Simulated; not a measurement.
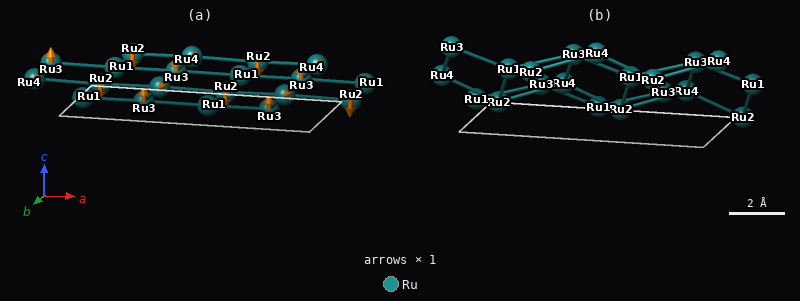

The structure of a free-standing layer of Ru (a generated structure, set up in P1) (coarse preliminary run) before (left) and after (right) a relaxation, at one scale. The orange arrows give the displacements (the part carried along by the change of the cell is left out), at their true length.

A ball-and-stick model of the 2 × 1 repeat of the cell, outlined in the plane, without the vacuum, seen from a free direction.

Method: DFT PBE, scalar-relativistic, plane waves, PAW. Settings: plane-wave cutoff 420 eV; k-point mesh 6 × 6 × 1; occupations gaussian; smearing width 0.2 eV; no spin polarisation; cell and atoms relaxed; force threshold 0.025 eV/Å; at most 60 steps.

Q: What changed between the two?

A: The run failed before the relaxation converged. Over 4 geometry steps the energy falls by 203 meV per atom. Largest force component: 1.9 eV/Å at the start, 1.1 eV/Å at the end. Ru2 moves most relative to the cell and the layer's centre: 0.66 Å at 20° to the normal (−c side). In the plane the drawn cell goes a 9.511 → 9.272 Å (−2.5 %), b 4.735 → 4.695 Å (−0.8 %). Some distances before and after: Ru1–Ru4 3.359 → 2.786 Å, Ru2–Ru4 2.241 → 2.528 Å, Ru1–Ru3 2.309 → 2.461 Å, Ru1–Ru2 2.353 → 2.465 Å. Among the angles between lasting bonds that change: Ru4–Ru2–Ru4 177.3° → 138.6°, Ru3–Ru1–Ru3 177.3° → 144.3°, Ru2–Ru1–Ru2 175.9° → 146.9°. The run took 4 min on 1 thread of Arm Neoverse V1 (shared host), peak memory 0.68 GiB.
